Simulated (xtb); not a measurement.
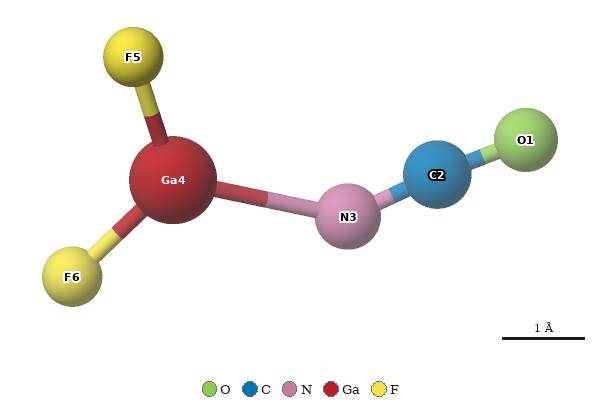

Fig. 1: The structure as given in the input (ball-and-stick view, seen at an oblique angle; atoms are numbered from 1 in the order of the input). Sticks mark near contacts. Bond lengths as drawn: C–N 1.21 Å, C–O 1.16 Å, F–Ga 1.73 Å and Ga–N 2.25 Å.

## Geometry relaxation of CF2GaNO (part 1 of 3)

- system: CF2GaNO
- method: GFN2-xTB, ddCOSMO solvent octanol (xtb 6.7.1)

### Output
```
* xtb version 6.7.1
   ID    Z sym.   atoms
    1    8 O      1
    2    6 C      2
    3    7 N      3
    4   31 Ga     4
    5    9 F      5, 6

           -------------------------------------------------
          |                Calculation Setup                |
           -------------------------------------------------

          program call               : xtb struc.xyz --cosmo octanol --opt lax --pop --uhf 0
          coordinate file            : struc.xyz
          omp threads                :                     1

           -------------------------------------------------
          |                 G F N 2 - x T B                 |
           -------------------------------------------------

      * Hamiltonian:
        H0-scaling (s, p, d)           1.850000    2.230000    2.230000
        zeta-weighting                 0.500000
      * Dispersion:
        s8                             2.700000
        a1                             0.520000
        a2                             5.000000
        s9                             5.000000
      * Repulsion:
        kExp                           1.500000    1.000000
        rExp                           1.000000
      * Coulomb:
        alpha                          2.000000
        third order                    shell-resolved
        anisotropic                    true
        a3                             3.000000
        a5                             4.000000
        cn-shift                       1.200000
        cn-exp                         4.000000
        max-rad                        5.000000

      * Solvation model:               COSMO
        Solvent                        octanol
        Parameter file                 internal GFN2-xTB/ALPB+COSMO
        Dielectric constant                9.8629E+00
        Reference state                gsolv [1 M gas/solution]
        Free energy shift                  0.0000E+00 Eh       0.0000E+00 kcal/mol
        Temperature                        2.9815E+02 K
        Density                            8.3000E-01 kg/L
        Solvent mass                       1.3023E+02 g/mol
        vdW Radii scaling                  1.0000E+00
        Surface tension                    1.0000E-05 Eh       1.5569E+01 dyn/cm
        Grid points                               230 per atom

          ...................................................
          :                      SETUP                      :
          :.................................................:
          :  # basis functions                  30          :
          :  # atomic orbitals                  29          :
          :  # shells                           13          :
          :  # electrons                        32          :
          :  max. iterations                   250          :
          :  Hamiltonian                  GFN2-xTB          :
          :  restarted?                      false          :
          :  GBSA solvation                   true          :
          :  PC potential                    false          :
          :  electronic temp.          300.0000000     K    :
          :  accuracy                    1.0000000          :
          :  -> integral cutoff          0.2500000E+02      :
          :  -> integral neglect         0.1000000E-07      :
          :  -> SCF convergence          0.1000000E-05 Eh   :
          :  -> wf. convergence          0.1000000E-03 e    :
          :  Broyden damping             0.4000000          :
          :  net charge                          0          :
          :  unpaired electrons                  0          :
          ...................................................

 iter      E             dE          RMSdq      gap      omega  full diag
   1    -20.0114043 -0.200114E+02  0.151E+01    1.76       0.0  T
   2    -20.0387013 -0.272970E-01  0.836E+00    1.73       1.0  T
   3    -20.0294600  0.924124E-02  0.276E+00    1.61       1.0  T
   4    -20.0352941 -0.583405E-02  0.833E-01    1.75       1.0  T
   5    -20.0348346  0.459487E-03  0.525E-01    1.68       1.0  T
   6    -20.0353749 -0.540281E-03  0.820E-02    1.74       1.0  T
   7    -20.0354959 -0.121048E-03  0.280E-02    1.73       1.5  T
   8    -20.0354739  0.220811E-04  0.128E-02    1.73       3.2  T
   9    -20.0354679  0.595113E-05  0.114E-03    1.73      35.9  T
  10    -20.0354677  0.175870E-06  0.528E-04    1.73      77.3  T
  11    -20.0354678 -0.493366E-07  0.142E-04    1.73     287.8  T

   *** convergence criteria satisfied after 11 iterations ***

         #    Occupation            Energy/Eh            Energy/eV
      -------------------------------------------------------------
         1        2.0000           -0.8544055             -23.2496
       ...           ...                  ...                  ...
        10        2.0000           -0.5477135             -14.9040
        11        2.0000           -0.5469017             -14.8820
        12        2.0000           -0.5451512             -14.8343
        13        2.0000           -0.5370986             -14.6152
        14        2.0000           -0.5278553             -14.3637
        15        2.0000           -0.4782121             -13.0128
        16        2.0000           -0.4728842             -12.8678 (HOMO)
        17                         -0.4093786             -11.1398 (LUMO)
        18                         -0.2239361              -6.0936
        19                         -0.2122576              -5.7758
        20                         -0.1592679              -4.3339
        21                         -0.0441439              -1.2012
       ...                                ...                  ...
        29                          1.2182240              33.1496
      -------------------------------------------------------------
                  HL-Gap            0.0635056 Eh            1.7281 eV
             Fermi-level           -0.4411314 Eh          -12.0038 eV

 SCC (total)                   0 d,  0 h,  0 min,  0.027 sec
 SCC setup                      ...        0 min,  0.000 sec (  1.090%)
 Dispersion                     ...        0 min,  0.000 sec (  0.103%)
 classical contributions        ...        0 min,  0.000 sec (  0.022%)
 integral evaluation            ...        0 min,  0.001 sec (  2.337%)
 iterations                     ...        0 min,  0.022 sec ( 81.964%)
 molecular gradient             ...        0 min,  0.002 sec (  8.200%)
 printout                       ...        0 min,  0.002 sec (  6.216%)

         :::::::::::::::::::::::::::::::::::::::::::::::::::::
         ::                     SUMMARY                     ::
         :::::::::::::::::::::::::::::::::::::::::::::::::::::
         :: total energy             -19.906712276262 Eh    ::
         :: w/o Gsasa/hb/shift       -19.902461434170 Eh    ::
         :: gradient norm              0.059628616726 Eh/a0 ::
         :: HOMO-LUMO gap              1.728073988277 eV    ::
         ::.................................................::
         :: SCC energy               -20.035467859366 Eh    ::
         :: -> isotropic ES            0.067720769625 Eh    ::
         :: -> anisotropic ES          0.004644162261 Eh    ::
         :: -> anisotropic XC          0.003119444664 Eh    ::
         :: -> dispersion             -0.002966406905 Eh    ::
         :: -> Gsolv                  -0.007165295230 Eh    ::
         ::    -> Gelec               -0.002914453138 Eh    ::
         ::    -> Gsasa               -0.004250842092 Eh    ::
         ::    -> Ghb                  0.000000000000 Eh    ::
         ::    -> Gshift               0.000000000000 Eh    ::
         :: repulsion energy           0.128755583103 Eh    ::
         :: add. restraining           0.000000000000 Eh    ::
         :: total charge               0.000000000000 e     ::
         :::::::::::::::::::::::::::::::::::::::::::::::::::::

      -----------------------------------------------------------
     |                   =====================                   |
     |                        A N C O P T                        |
     |                   =====================                   |
     |               Approximate Normal Coordinate               |
     |                Rational Function Optimizer                |
      -----------------------------------------------------------

          ...................................................
          :                      SETUP                      :
          :.................................................:
          :   optimization level               lax          :
          :   max. optcycles                   200          :
          :   ANC micro-cycles                  20          :
          :   degrees of freedom                12          :
          :.................................................:
          :   RF solver                   davidson          :
          :   write xtbopt.log                true          :
          :   linear?                        false          :
          :   energy convergence         0.2000000E-04 Eh   :
          :   grad. convergence          0.2500000E-02 Eh/α :
          :   maximum RF displ.          1.0000000          :
          :   Hlow (freq-cutoff)         0.1000000E-01      :
          :   Hmax (freq-cutoff)         5.0000000          :
          :   S6 in model hess.         20.0000000          :
          ...................................................

generating ANC from exact Hessian ...
Using Lindh-Hessian (1995)
 Shifting diagonal of input Hessian by    1.0308786562105940E-002
 Lowest  eigenvalues of input Hessian
    0.010000    0.000000    0.000000    0.000000    0.000000    0.000000
    0.000000    0.010541    0.013824    0.019915    0.024127    0.052534
    0.126940    0.853801    0.988463    1.071015    1.282716    2.995111
 Highest eigenvalues
    0.126940    0.853801    0.988463    1.071015    1.282716    2.995111

........................................................................
.............................. CYCLE    1 ..............................
........................................................................

 iter      E             dE          RMSdq      gap      omega  full diag
   1    -20.0354679 -0.200355E+02  0.398E-05    1.73       0.0  T
   2    -20.0354679  0.146995E-07  0.219E-05    1.73    1862.8  T
   3    -20.0354679  0.141188E-07  0.156E-05    1.73    2623.1  T
     SCC iter.                  ...        0 min,  0.004 sec
     gradient                   ...        0 min,  0.002 sec
 * total energy  :   -19.9067124 Eh     change       -0.1142562E-06 Eh
   gradient norm :     0.0596291 Eh/α   predicted     0.0000000E+00 (-100.00%)
   displ. norm   :     0.4688636 α      lambda       -0.2090859E-01
   maximum displ.:     0.3295949 α      in ANC's #6, #7, #5, ...

........................................................................
.............................. CYCLE    2 ..............................
........................................................................

 iter      E             dE          RMSdq      gap      omega  full diag
   1    -20.0564307 -0.200564E+02  0.848E-01    2.47       0.0  T
   2    -20.0591519 -0.272120E-02  0.782E-01    2.52       1.0  T
   3    -20.0589940  0.157814E-03  0.519E-01    2.53       1.0  T
   4    -20.0591214 -0.127403E-03  0.795E-02    2.55       1.0  T
   5    -20.0589535  0.167911E-03  0.177E-02    2.54       2.3  T
   6    -20.0589666 -0.130896E-04  0.836E-03    2.54       4.9  T
   7    -20.0589648  0.181248E-05  0.260E-03    2.54      15.7  T
   8    -20.0589649 -0.743100E-07  0.177E-03    2.54      23.0  T
   9    -20.0589647  0.151474E-06  0.476E-04    2.54      85.8  T
  10    -20.0589647  0.245738E-07  0.562E-05    2.54     726.8  T
     SCC iter.                  ...        0 min,  0.019 sec
     gradient                   ...        0 min,  0.002 sec
 * total energy  :   -19.9256526 Eh     change       -0.1894025E-01 Eh
   gradient norm :     0.0507532 Eh/α   predicted    -0.1275251E-01 ( -32.67%)
   displ. norm   :     0.7062925 α      lambda       -0.2597093E-01
   maximum displ.:     0.5098450 α      in ANC's #6, #7, #5, ...

........................................................................
.............................. CYCLE    3 ..............................
........................................................................

 iter      E             dE          RMSdq      gap      omega  full diag
   1    -20.0705738 -0.200706E+02  0.196E+00    4.03       0.0  T
   2    -20.0759345 -0.536071E-02  0.149E+00    4.04       1.0  T
   3    -20.0771654 -0.123089E-02  0.443E-01    4.17       1.0  T
   4    -20.0772441 -0.787295E-04  0.917E-02    4.13       1.0  T
   5    -20.0770560  0.188164E-03  0.417E-02    4.13       1.0  T
   6    -20.0770140  0.419948E-04  0.227E-02    4.13       1.8  T
   7    -20.0770123  0.164492E-05  0.331E-03    4.13      12.3  T
   8    -20.0770120  0.330680E-06  0.143E-03    4.13      28.6  T
   9    -20.0770119  0.864558E-07  0.869E-04    4.13      47.0  T
  10    -20.0770137 -0.176135E-05  0.258E-04    4.13     157.9  T
  11    -20.0770131  0.600016E-06  0.310E-05    4.13    1316.1  T
     SCC iter.                  ...        0 min,  0.022 sec
     gradient                   ...        0 min,  0.002 sec
 * total energy  :   -19.9199770 Eh     change        0.5675599E-02 Eh
   gradient norm :     0.1566926 Eh/α   predicted    -0.1946323E-01 (-442.93%)
   displ. norm   :     0.3935393 α      lambda       -0.4650969E-01
   maximum displ.:     0.2893959 α      in ANC's #7, #6, #5, ...
```

Time and hardware: the xtb run behind this (6 atoms in its input) needed 0.29 s of wall time on one thread of Arm Neoverse V1. Command: `xtb struc.xyz --cosmo octanol --opt lax --pop --uhf 0 | tee xtb.out`. The host was shared with other jobs.
